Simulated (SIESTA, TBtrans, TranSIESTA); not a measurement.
# Co chain with one bond drawn out by 0.3 Å: electron transport, first of a series

How does the conductance change along a series of junctions, the first being Co chain with one bond drawn out by 0.3 Å? The current runs along the third cell vector; the first and last atoms are layers of the leads.

Program: SIESTA 5.4.2, TranSIESTA 5.4.2 and TBtrans 5.4.2. Level of theory: PBEsol, numerical atomic orbitals (DZP), PseudoDojo norm-conserving files converted to PSML; Green functions with half-infinite leads, in the first sound run; inputs show where later runs differ. Results are calculated unless marked as measured.

## 1. The structure

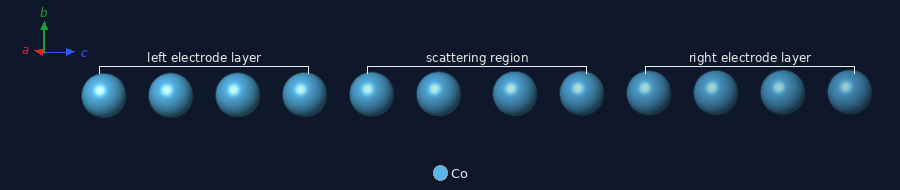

Start, viewed from the side, with the c axis across the page; cobalt blue.

The cell holds 12 atoms: 12 Co. Cell: a = 9.000 Å, b = 9.000 Å, c = 26.100 Å, α = 90.0°, β = 90.0°, γ = 90.0°. Regions: left electrode layer, 4 atoms (4 Co); scattering region, 4 atoms (4 Co); right electrode layer, 4 atoms (4 Co). Vacuum lies along a and b. The structure's axis is c.

Structure file:

```xyz
12
Lattice="9.0000 0.0000 0.0000 0.0000 9.0000 0.0000 0.0000 0.0000 26.1000" Properties=species:S:1:pos:R:3
Co    4.5000    4.5000    1.0750
Co    4.5000    4.5000    3.2250
Co    4.5000    4.5000    5.3750
Co    4.5000    4.5000    7.5250
Co    4.5000    4.5000    9.6750
Co    4.5000    4.5000   11.8250
Co    4.5000    4.5000   14.2750
Co    4.5000    4.5000   16.4250
Co    4.5000    4.5000   18.5750
Co    4.5000    4.5000   20.7250
Co    4.5000    4.5000   22.8750
Co    4.5000    4.5000   25.0250
```

## 2. The electrode

First the electrode alone: a periodic run of one principal layer, saved for the self-energies. Its Fermi level is the reference for all that follows.

ELEC.fdf

```
SystemLabel ELEC
NumberOfAtoms 4
NumberOfSpecies 1
%block ChemicalSpeciesLabel
  1 27 Co
%endblock ChemicalSpeciesLabel
LatticeConstant 1.0 Ang
%block LatticeVectors
  9.000000 0.000000 0.000000
  0.000000 9.000000 0.000000
  0.000000 0.000000 8.600000
%endblock LatticeVectors
AtomicCoordinatesFormat Ang
%block AtomicCoordinatesAndAtomicSpecies
  4.500000 4.500000 1.075000 1
  4.500000 4.500000 3.225000 1
  4.500000 4.500000 5.375000 1
  4.500000 4.500000 7.525000 1
%endblock AtomicCoordinatesAndAtomicSpecies
%block DM.InitSpin
  1 2.00
  2 2.00
  3 2.00
  4 2.00
%endblock DM.InitSpin
XC.Functional GGA
XC.Authors PBEsol
PAO.BasisSize DZP
PAO.EnergyShift 0.01 Ry
PAO.SplitNorm 0.15
Mesh.Cutoff 300 Ry
ElectronicTemperature 300 K
Spin polarized
MaxSCFIterations 200
SCF.MustConverge true
SCF.DM.Tolerance 0.0001
SCF.H.Tolerance 0.001 eV
SCF.Mixer.Method Pulay
SCF.Mixer.Weight 0.05
SCF.Mixer.History 10
WriteMullikenPop 1
%block kgrid.MonkhorstPack
  1 0 0 0.0
  0 1 0 0.0
  0 0 36 0.0
%endblock kgrid.MonkhorstPack
Diag.ParallelOverK true
TS.HS.Save true
TS.DE.Save true
```

Run with:

```bash
$ OMP_NUM_THREADS=1 mpirun -n 4 siesta ELEC.fdf > s0.lead.out
```

Output:

```text
[set-up: chosen lines alone; mixer, timer, moment and ruler lines and repeats of a warning are left out throughout]
                           *  WELCOME TO SIESTA  *
reinit: Reading from file ELEC.fdf
reinit: System Label: ELEC
Semicore shell(s) with  8 electrons included in the valence for Co
%block PAO.Basis                 # Define Basis set
# WARNING: This information might be incomplete!
Co                    5                    # Species label, number of l-shells
 n=3   0   1                         # n, l, Nzeta
   2.294
   1.000
 n=4   0   2                         # n, l, Nzeta
   6.355      4.621
   1.000      1.000
 n=3   1   1                         # n, l, Nzeta
   2.537
   1.000
 n=4   1   1                         # n, l, Nzeta
   6.355
   1.000
 n=3   2   2                         # n, l, Nzeta
   3.921      2.442
   1.000      1.000
%endblock PAO.Basis
siesta: System type = chain
initatomlists: Number of atoms, orbitals, and projectors:      4    76    72
redata: Spin configuration                          = collinear
redata: Mesh Cutoff                                 =   300.0000 Ry
redata: Max. number of SCF Iter                     =      200
Total number of electrons:    68.000000
siesta: k-grid: Number of k-points = 19
Attempting to read DM from file... Failed...
InitMesh: MESH = 96 x 96 x 90 = 829440
InitMesh: Mesh cutoff (required, used) =   300.000   302.684 Ry
[...]
iscf     Eharris(eV)        E_KS(eV)     FreeEng(eV)     dDmax    Ef(eV) dHmax(eV)
   scf:    1   -16583.424548   -16599.356076   -16599.393740  0.766942 -1.697421 13.927992
   scf:    2   -16609.222980   -16604.639702   -16604.673447  0.101128 -2.132985 10.134281
   scf:    3   -16612.567077   -16610.098189   -16610.128654  0.224275 -3.244884  1.991531
   scf:    4   -16607.075494   -16609.336952   -16609.367461  0.147164 -4.088114  3.934691
   scf:    5   -16610.744851   -16610.286909   -16610.316639  0.107801 -3.476970  0.693844
   scf:    6   -16610.081860   -16610.258527   -16610.288713  0.069709 -3.110595  1.188426
   scf:    7   -16610.202660   -16610.231966   -16610.262789  0.014249 -3.107183  1.313875
   scf:    8   -16610.361511   -16610.308035   -16610.338191  0.021743 -3.222158  0.587618
   scf:    9   -16610.330609   -16610.320843   -16610.351020  0.009458 -3.282788  0.313926
   scf:   10   -16610.325981   -16610.323630   -16610.353854  0.003381 -3.303655  0.208188
   scf:   11   -16610.323610   -16610.325423   -16610.355753  0.008968 -3.356232  0.093354
   scf:   12   -16610.325444   -16610.325810   -16610.356082  0.004440 -3.331322  0.045149
   scf:   13   -16610.325881   -16610.325870   -16610.356171  0.001224 -3.337644  0.013299
   scf:   14   -16610.325636   -16610.325806   -16610.356111  0.001337 -3.344396  0.042817
   scf:   15   -16610.326005   -16610.325931   -16610.356202  0.001139 -3.336791  0.004397
   scf:   16   -16610.325934   -16610.325933   -16610.356202  0.000055 -3.336477  0.003268
   scf:   17   -16610.325932   -16610.325932   -16610.356202  0.000021 -3.336542  0.003729
   scf:   18   -16610.325934   -16610.325933   -16610.356203  0.000068 -3.336225  0.001413
   scf:   19   -16610.325934   -16610.325934   -16610.356203  0.000039 -3.336117  0.000607
SCF Convergence by DM+H criterion
max |DM_out - DM_in|         :     0.0000386184
max |H_out - H_in|      (eV) :     0.0006070849
SCF cycle converged after 19 iterations
[...]
siesta: E_KS(eV) =           -16610.3259
[...]
Max    0.031160    constrained
[...]
siesta: Final energy (eV):
siesta:  Band Struct. =   -2440.387429
siesta:       Kinetic =    7449.675469
siesta:       Hartree =   13562.223660
siesta:         Edftu =       0.000000
siesta:       Eso     =       0.000000
siesta:    Ext. field =       0.000000
siesta:         Exch. =   -2875.669993
siesta:         Corr. =    -148.778499
siesta:     Bulk bias =       0.000000
siesta:   Exch.-corr. =   -3024.448492
siesta:  Ion-electron =  -34738.303129
siesta:       Ion-ion =     140.526558
siesta:       Ekinion =       0.000000
siesta: D3 dispersion =       0.000000
siesta:         Total =  -16610.325934
siesta:         Fermi =      -3.336117
[...]
WARNING: BASIS_ENTHALPY and BASIS_HARRIS_ENTHALPY files are deprecated. They will be removed in future releases.
[...]
Mulliken Atomic Populations:
Atom #   charge [q] valence [e]      Sz [e]  Species
     1    -0.000004   17.000004    2.283808  Co
     2     0.000005   16.999995    2.283816  Co
     3    -0.000004   17.000004    2.283808  Co
     4     0.000003   16.999997    2.283814  Co
-------------------------------------------
 Total    -0.000000                9.135246
[...]
Job completed
Job completed
```

Run time: 5 s. Hardware: 4 MPI ranks of Arm Neoverse V2, shared host; peak memory 0.74 GiB.

This step gave:

| Item | Value |
| --- | --- |
| free energy | -16610.3562 eV |
| Fermi energy | -3.336 eV |
| orbitals | 76 |
| largest coupling past the next principal layer | 0 eV |

SIESTA lists orbital radii in bohr. The longest on the lead's atoms, 6.36 bohr, is 3.36 Å, so two such orbitals overlap up to 6.73 Å; the nearest atoms of layers two apart are 10.75 Å apart. The projectors of the pseudopotentials let the Hamiltonian reach a little farther than the overlap.

The open system couples each principal layer to its neighbours alone. The stored Hamiltonian has no element past the next layer.

## 3. The junction at zero bias, case stretch 0.3 Å

This step: PBEsol, numerical atomic orbitals (DZP), PseudoDojo norm-conserving files converted to PSML; open system by non-equilibrium Green functions (TranSIESTA 5.4.2).

Now the junction itself. A periodic cycle gives a start, then the density is found from Green functions with open boundaries, summed on a complex contour that starts below the deepest valence shell.

DEV.fdf

```
SystemLabel DEV
NumberOfAtoms 12
NumberOfSpecies 1
%block ChemicalSpeciesLabel
  1 27 Co
%endblock ChemicalSpeciesLabel
LatticeConstant 1.0 Ang
%block LatticeVectors
  9.000000 0.000000 0.000000
  0.000000 9.000000 0.000000
  0.000000 0.000000 26.100000
%endblock LatticeVectors
AtomicCoordinatesFormat Ang
%block AtomicCoordinatesAndAtomicSpecies
  4.500000 4.500000 1.075000 1
  4.500000 4.500000 3.225000 1
  4.500000 4.500000 5.375000 1
  4.500000 4.500000 7.525000 1
  4.500000 4.500000 9.675000 1
  4.500000 4.500000 11.825000 1
  4.500000 4.500000 14.275000 1
  4.500000 4.500000 16.425000 1
  4.500000 4.500000 18.575000 1
  4.500000 4.500000 20.725000 1
  4.500000 4.500000 22.875000 1
  4.500000 4.500000 25.025000 1
%endblock AtomicCoordinatesAndAtomicSpecies
%block DM.InitSpin
  1 2.00
  2 2.00
  3 2.00
  4 2.00
  5 2.00
  6 2.00
  7 2.00
  8 2.00
  9 2.00
  10 2.00
  11 2.00
  12 2.00
%endblock DM.InitSpin
XC.Functional GGA
XC.Authors PBEsol
PAO.BasisSize DZP
PAO.EnergyShift 0.01 Ry
PAO.SplitNorm 0.15
Mesh.Cutoff 300 Ry
ElectronicTemperature 300 K
Spin polarized
MaxSCFIterations 200
SCF.MustConverge true
SCF.DM.Tolerance 0.002
SCF.H.Tolerance 0.03 eV
TS.SCF.DM.Tolerance 0.0001
TS.SCF.H.Tolerance 2.205e-04 Ry
SCF.Mixer.Method Pulay
SCF.Mixer.Weight 0.05
SCF.Mixer.History 10
WriteMullikenPop 1
%block kgrid.MonkhorstPack
  1 0 0 0.0
  0 1 0 0.0
  0 0 6 0.0
%endblock kgrid.MonkhorstPack
%block TS.Elecs
  Left
  Right
%endblock TS.Elecs
%block TS.Elec.Left
  HS ELEC.TSHS
  DM-init bulk
  chemical-potential Left
  semi-inf-direction -A3
  electrode-position 1
  bulk true
  Eta 0.0001 eV
  Out-of-core true
  tbt.Out-of-core false
%endblock TS.Elec.Left
%block TS.Elec.Right
  HS ELEC.TSHS
  DM-init bulk
  chemical-potential Right
  semi-inf-direction +A3
  electrode-position end -1
  bulk true
  Eta 0.0001 eV
  Out-of-core true
  tbt.Out-of-core false
%endblock TS.Elec.Right
%block TS.ChemPots
  Left
  Right
%endblock TS.ChemPots
%block TS.ChemPot.Left
  mu V/2
  contour.eq
    begin
      C-Left
      T-Left
    end
%endblock TS.ChemPot.Left
%block TS.Contour.C-Left
  part circle
  from -120.0 eV + V/2 to -10 kT + V/2
  points 40
  method g-legendre
%endblock TS.Contour.C-Left
%block TS.Contour.T-Left
  part tail
  from prev to inf
  points 10
  method g-fermi
%endblock TS.Contour.T-Left
%block TS.ChemPot.Right
  mu -V/2
  contour.eq
    begin
      C-Right
      T-Right
    end
%endblock TS.ChemPot.Right
%block TS.Contour.C-Right
  part circle
  from -120.0 eV - V/2 to -10 kT - V/2
  points 40
  method g-legendre
%endblock TS.Contour.C-Right
%block TS.Contour.T-Right
  part tail
  from prev to inf
  points 10
  method g-fermi
%endblock TS.Contour.T-Right
TS.Elecs.Neglect.Principal true
TS.Contours.Eq.Pole 2.5 eV
%block TS.Contours.nEq
  neq
%endblock TS.Contours.nEq
%block TS.Contour.nEq.neq
  part line
  from -|V|/2 - 5 kT to |V|/2 + 5 kT
  delta 0.02 eV
  method mid-rule
%endblock TS.Contour.nEq.neq
SaveElectrostaticPotential true
DM.UseSaveDM true
SolutionMethod transiesta
TS.Voltage 0 eV
TS.SCF.dQ.Converge false
TS.Contours.nEq.Eta 0.005 eV
```

Run with:

```bash
$ OMP_NUM_THREADS=1 mpirun -n 4 siesta DEV.fdf > s0.scf0.out
```

Output:

```text
[set-up: chosen lines alone; mixer, timer, moment and ruler lines and repeats of a warning are left out throughout]
                           *  WELCOME TO SIESTA  *
reinit: Reading from file DEV.fdf
reinit: System Label: DEV
Semicore shell(s) with  8 electrons included in the valence for Co
# WARNING: This information might be incomplete!
siesta: System type = chain
initatomlists: Number of atoms, orbitals, and projectors:     12   228   216
redata: Spin configuration                          = collinear
redata: Mesh Cutoff                                 =   300.0000 Ry
redata: Max. number of SCF Iter                     =      200
Total number of electrons:   204.000000
siesta: k-grid: Number of k-points = 4
ts: Voltage                                         =    0.0000 Volts
ts: Electronic temperature                          =  300.000000 K
ts: Solution method                                 =    BTD
ts:           >> Electrodes <<
ts: >> Left
ts:   Semi-infinite direction for electrode         = negative wrt. E3
ts:   Chemical shift                                =    0.000000 eV
ts:   Electronic temperature                        =  300.000000 K
ts:   Bulk H, S in electrode region                 =    T
ts: >> Right
ts:   Semi-infinite direction for electrode         = positive wrt. E3
ts:   Chemical shift                                =    0.000000 eV
ts:   Electronic temperature                        =  300.000000 K
ts:   Bulk H, S in electrode region                 =    T
ts:            >> Residual contour <<
ts:    Number of poles                              =   16
ts:          >> Equilibrium contour <<
 Left principal cell is perfect!
 Right principal cell is perfect!
Attempting to read DM, EDM from TSDE file... Failed...
Attempting to read DM from file... Failed...
transiesta: Initialization run using siesta
InitMesh: MESH = 96 x 96 x 288 = 2654208
InitMesh: Mesh cutoff (required, used) =   300.000   314.456 Ry
[...]
iscf     Eharris(eV)        E_KS(eV)     FreeEng(eV)     dDmax    Ef(eV) dHmax(eV)
   scf:    1   -49741.456273   -49794.111246   -49794.212588  0.767771 -1.676436 26.579429
   scf:    2   -49444.755935   -49699.654964   -49699.770161  1.111332 -2.229132 56.339852
   scf:    3   -49452.271145   -49747.424969   -49747.509720  1.195677 -2.107214 54.819324
   scf:    4   -49782.029597   -49775.070952   -49775.150222  0.486589 -2.364246 48.940376
   scf:    5   -49757.264698   -49791.758408   -49791.815641  0.881580 -3.262434 30.594285
   scf:    6   -49818.780645   -49809.868257   -49809.946001  0.315072 -3.320852 29.330006
   scf:    7   -49806.717060   -49808.311970   -49808.389106  0.009643 -3.310998 30.474615
   scf:    8   -49833.244158   -49830.190786   -49830.283820  0.381542 -3.458784  2.585156
   scf:    9   -49828.973132   -49829.801750   -49829.896803  0.050804 -3.584028  3.981370
   scf:   10   -49830.212724   -49830.023333   -49830.118651  0.017893 -3.581089  2.879035
   scf:   11   -49822.712287   -49828.329195   -49828.424713  0.213296 -3.429929  9.225960
   scf:   12   -49830.565145   -49829.806793   -49829.903304  0.074190 -3.408927  4.948606
[... 43 further cycles ...]
ts-scf:    6   -60527.361054   -60527.429617   -60527.429617  0.005869 -3.399885  0.128217
ts-q:         D        E1        C1        E2        C2         dQ    Qup-Qdn
ts-q:    67.444    67.393     0.605    67.393     0.606  0.477E-01  0.275E+02
ts-scf:    7   -60527.881357   -60527.665373   -60527.665373  0.023393 -3.399885  1.038971
ts-q:    67.387    67.393     0.604    67.393     0.604 -0.110E-01  0.276E+02
ts-scf:    8   -60527.451749   -60527.574160   -60527.574160  0.027791 -3.399885  0.267110
ts-q:    67.408    67.393     0.602    67.393     0.602  0.385E-02  0.276E+02
ts-scf:    9   -60527.729503   -60527.653321   -60527.653321  0.029092 -3.399885  0.201112
ts-q:    67.406    67.393     0.602    67.393     0.602  0.184E-02  0.276E+02
ts-scf:   10   -60527.636330   -60527.645222   -60527.645222  0.006540 -3.399885  0.104077
ts-q:    67.405    67.393     0.601    67.393     0.601  0.739E-03  0.276E+02
ts-scf:   11   -60527.648906   -60527.647202   -60527.647202  0.016365 -3.399885  0.106500
ts-q:    67.411    67.393     0.601    67.393     0.601  0.621E-02  0.276E+02
ts-scf:   12   -60527.650969   -60527.651133   -60527.651133  0.033095 -3.399885  0.389929
ts-q:    67.403    67.393     0.601    67.393     0.601 -0.200E-02  0.276E+02
ts-scf:   13   -60527.566986   -60527.611596   -60527.611596  0.030581 -3.399885  0.027628
ts-q:    67.401    67.393     0.601    67.393     0.601 -0.373E-02  0.276E+02
ts-scf:   14   -60527.598133   -60527.604980   -60527.604980  0.005194 -3.399885  0.062588
ts-q:    67.402    67.393     0.601    67.393     0.601 -0.226E-02  0.276E+02
ts-scf:   15   -60527.614701   -60527.609844   -60527.609844  0.002047 -3.399885  0.007757
ts-q:    67.402    67.393     0.601    67.393     0.601 -0.222E-02  0.276E+02
ts-scf:   16   -60527.610363   -60527.610102   -60527.610102  0.000018 -3.399885  0.007052
ts-q:    67.402    67.393     0.601    67.393     0.601 -0.198E-02  0.276E+02
ts-scf:   17   -60527.612336   -60527.611209   -60527.611209  0.000093 -3.399885  0.002899
SCF Convergence by DM+H criterion
max |DM_out - DM_in|         :     0.0000926386
max |H_out - H_in|      (eV) :     0.0028985325
     Q(TS) - Q(dev)          :    -0.0019805954
SCF cycle converged after 17 iterations
[...]
siesta: E_KS(eV) =           -49830.5453
[...]
Max    0.539250    constrained
[...]
Max    0.539250    constrained
[...]
transiesta: Charge distribution, target =    204.00000
Total charge                  [Q]  :    115.78096     88.21706    203.99802
Device                        [D]  :     38.38514     29.01691
Left                          [E1] :    38.31852     29.07454
Left                 / device [C1] :     0.25484      0.34661
Right                         [E2] :    38.31852     29.07454
Right                / device [C2] :     0.25485      0.34662
Other                         [O]  :      0.24911      0.35784
Excess charge                [dQ]  : -1.98060E-03
[...]
siesta: Final energy (eV):
siesta:  Band Struct. =   -7334.852394
siesta:       Kinetic =   22349.146131
siesta:       Hartree =   40449.862086
siesta:         Edftu =       0.000000
siesta:       Eso     =       0.000000
siesta:    Ext. field =       0.000000
siesta:         Exch. =   -8626.260317
siesta:         Corr. =    -446.124896
siesta:     Bulk bias =       0.000000
siesta:   Exch.-corr. =   -9072.385213
siesta:  Ion-electron = -103756.390333
siesta:       Ion-ion =     199.222005
siesta:       Ekinion =       0.000000
siesta: D3 dispersion =       0.000000
siesta:         Total =  -49830.545324
ts:         E-dN  =       0.000000
ts:     Band Stru =   -2445.558750
ts:       Kinetic =    7453.818563
ts:      Ion-elec =  -99558.128650
ts:         Total =  -60527.611209
siesta:         Fermi =      -3.399885
siesta: Atomic forces (eV/Ang):
siesta:      1    0.000000    0.000000   -0.013894
siesta:      2    0.000000    0.000000   -0.000292
siesta:      3    0.000000    0.000000    0.080643
siesta:      4    0.000000    0.000000   -0.118297
siesta:      5    0.000000    0.000000    0.539250
siesta:      6    0.000000    0.000000    0.106186
siesta:      7    0.000000    0.000000   -0.106276
siesta:      8    0.000000    0.000000   -0.539033
siesta:      9    0.000000    0.000000    0.118092
siesta:     10    0.000000    0.000000   -0.080628
siesta:     11    0.000000    0.000000    0.000321
siesta:     12    0.000000   -0.000000    0.013928
siesta: ----------------------------------------
siesta:    Tot    0.000000    0.000000    0.000000
[...]
WARNING: BASIS_ENTHALPY and BASIS_HARRIS_ENTHALPY files are deprecated. They will be removed in future releases.
[...]
Mulliken Atomic Populations:
Atom #   charge [q] valence [e]      Sz [e]  Species
     1    -0.000004   17.000004    2.283808  Co
     2     0.000005   16.999995    2.283816  Co
     3    -0.000973   17.000973    2.283549  Co
     4     0.003721   16.996279    2.292550  Co
     5    -0.034060   17.034060    2.275419  Co
     6     0.032313   16.967687    2.362803  Co
     7     0.032315   16.967685    2.362813  Co
     8    -0.034077   17.034077    2.275424  Co
     9     0.003707   16.996293    2.292547  Co
    10    -0.000965   17.000965    2.283557  Co
    11    -0.000004   17.000004    2.283808  Co
    12     0.000003   16.999997    2.283814  Co
-------------------------------------------
 Total     0.001981               27.563907
[...]
dhscf: Vacuum level (max, mean) =   -0.013787   -0.030738 eV
[...]
Job completed
Job completed
```

The job ended after 51 s (4 MPI ranks; peak memory 1.1 GiB).

This step gave:

- orbitals: 228
- excess charge of the open region: -0.00198 e

Mulliken moment by atom:

| atom | Mulliken moment (μB) |
| --- | --- |
| Co1 | 2.28 |
| Co2 | 2.28 |
| Co3 | 2.28 |
| Co4 | 2.29 |
| Co5 | 2.28 |
| Co6 | 2.36 |
| Co7 | 2.36 |
| Co8 | 2.28 |
| Co9 | 2.29 |
| Co10 | 2.28 |
| Co11 | 2.28 |
| Co12 | 2.28 |

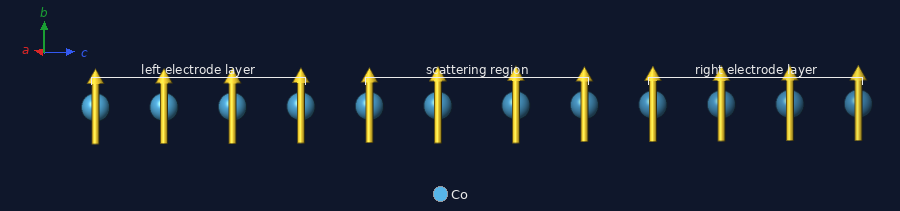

Mulliken moment as arrows, the longest 2.36 μB. Up and down stand for the sign. Arrows give size and sign along the axis of quantisation, drawn up and down the page.

The open region is not held to a fixed charge; it ends 0.0020 electron under neutrality, which is small.

[end of part 1 of 4]

[Logs are printed without paths, hosts, clocks, repeated set-up lines and the standing remarks that a program may print on its own settings, such as how far it seeks lower states.]

[Hosts, paths, dates, database ids (printed as entryN), source tags and the programs' standing remarks are cut or masked in the printed files.]

[The hand estimate by Mott's formula is printed only where it lies within 25 % of the full integral.]
